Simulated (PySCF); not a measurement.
## Electronic structure of C2H4F4PSi (doublet) in real space

```xyz
12

F     0.4335    2.7334    1.0748
C    -0.3601    1.7063    0.7547
Si    0.3028    0.3141   -0.2576
P     1.6773   -1.0914    0.8411
C    -1.2635   -0.7997   -0.5729
F    -0.9812   -2.1119   -0.4221
F    -1.7497   -0.6676   -1.8204
F    -2.2871   -0.5379    0.2607
H    -1.3193    1.7748    1.2486
H     0.7270    0.7552   -1.5933
H     2.7884   -0.2628    0.7540
H     2.0331   -1.8133   -0.2936
```

Geometry: GFN2-xTB.

Theory: UKS B3LYP, pcH-1 on C F H P Si, non-relativistic, mean-field spin-orbit, GIAO (PySCF 2.14.0, density-fitted response routines).

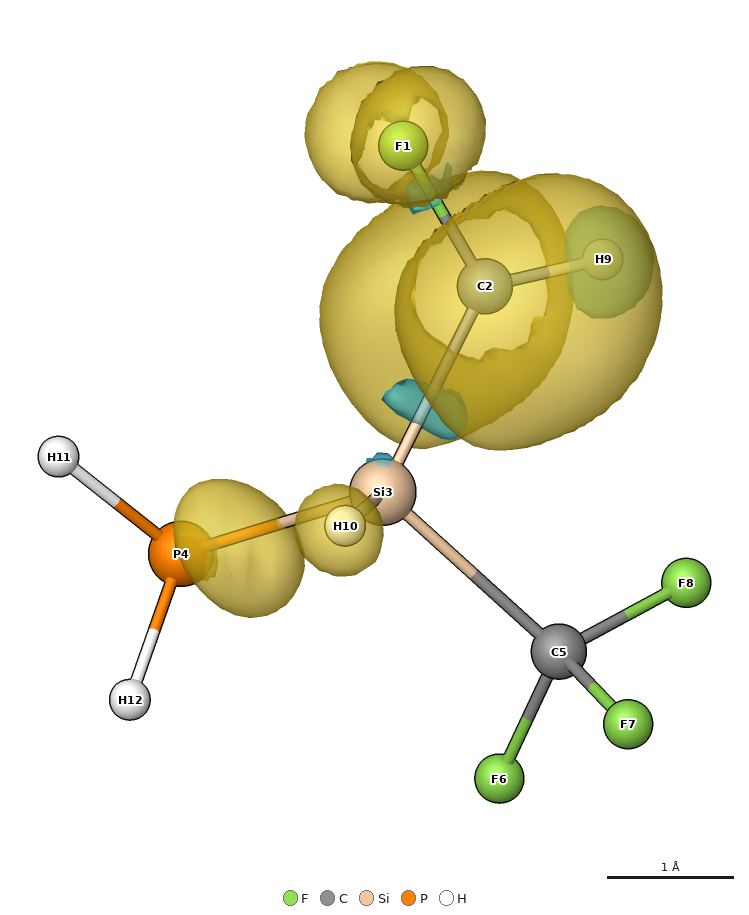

Figure 1. Isosurfaces of the spin density at +0.015 (yellow) and −0.015 e/Å³ (cyan), seen across its widest extent.

> Which atoms carry the spin?

The unpaired spin (1 electron) lies mostly on C2 (about 0.7), F1 (about 0.1) and Si3 (about 0.1), in electrons by Hirshfeld's partition.

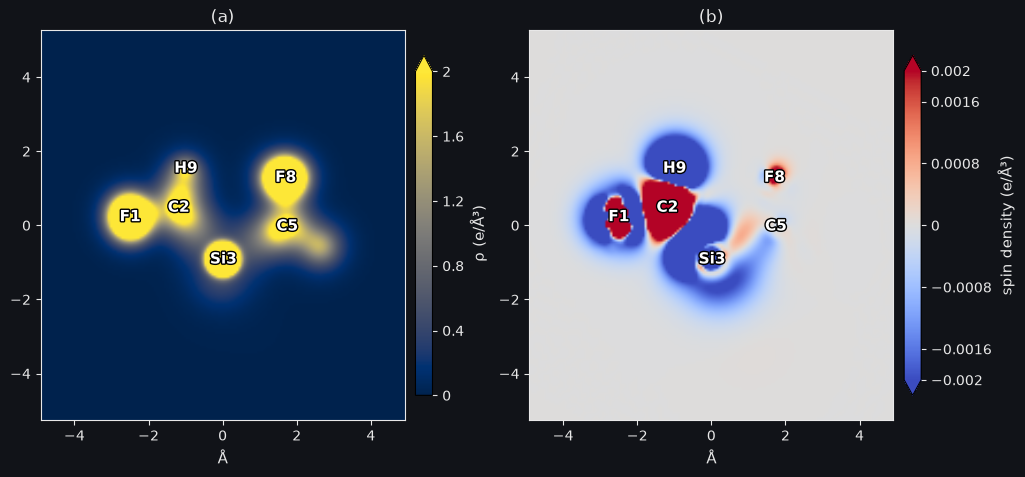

Figure 2. (a) total electron density; (b) spin density on the plane of atoms F1, C2 and Si3.

> What do the fields say about this system?

The plane passes through F, C, Si and H nuclei. C–F (1.34 Å): ρ at the midpoint is about 2.3 e/Å³. C–Si (1.84 Å): ρ is about 0.99 e/Å³ halfway. C–H (1.08 Å): ρ is about 2.1 e/Å³ halfway. C–Si (1.95 Å): ρ is about 0.93 e/Å³ halfway.

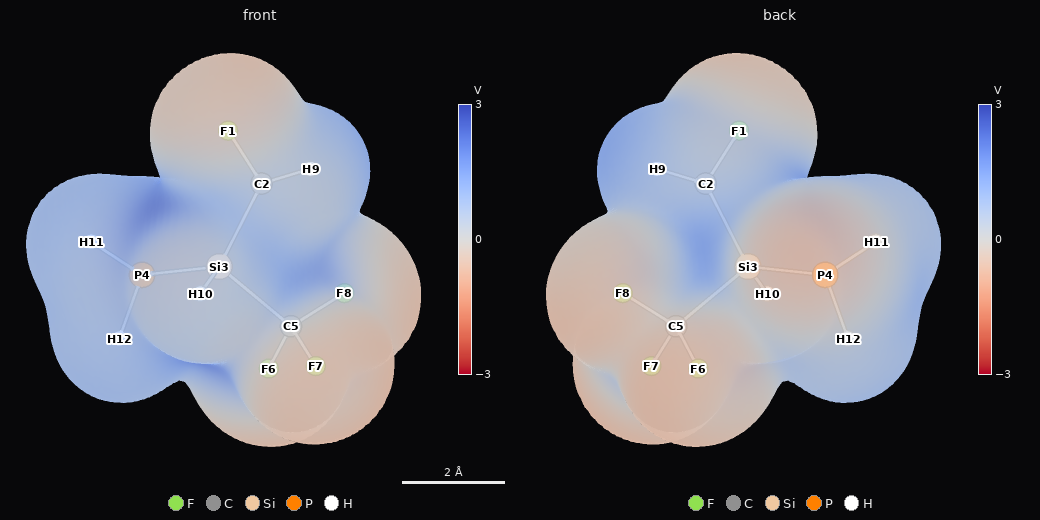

Figure 3. The electrostatic potential painted on the density surface at 0.002 e/bohr³, seen from the front and from behind; the colour scale runs from red (negative) to blue (positive).

> Describe the electrostatic potential map.

The most negative region (about −0.6 V) lies over P4, F6 and F7, the most positive (about +1.9 V) over Si3.

Cost: the PySCF run behind this (12 atoms in its input) took 82 s on one thread of Arm Neoverse V1, with a peak memory of 0.92 GiB. The host was shared, so the time is rough.
